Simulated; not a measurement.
```xyz
5
charge 1, multiplicity 1
N     0.0000   -0.0001    0.0000
H     0.5945    0.5945    0.5944
H     0.5945   -0.5945   -0.5946
H    -0.5945    0.5945   -0.5946
H    -0.5946   -0.5945    0.5946
```

Geometry: a fixed input geometry, not necessarily a minimum.

What structure does this define?

The species is NH4(+). Its SMILES string is `[NH4+]`. Coordination: 1 N tetrahedral.

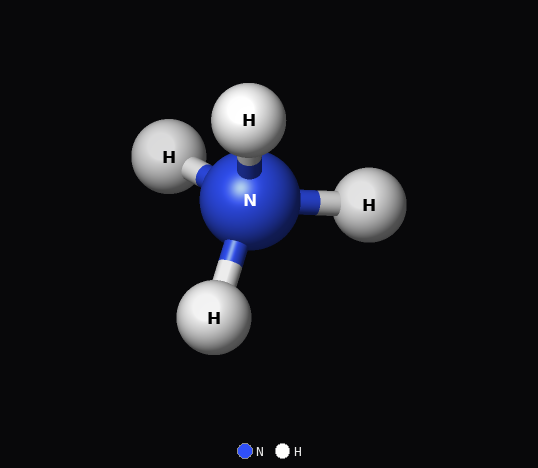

The picture comes from a calculation with the program.
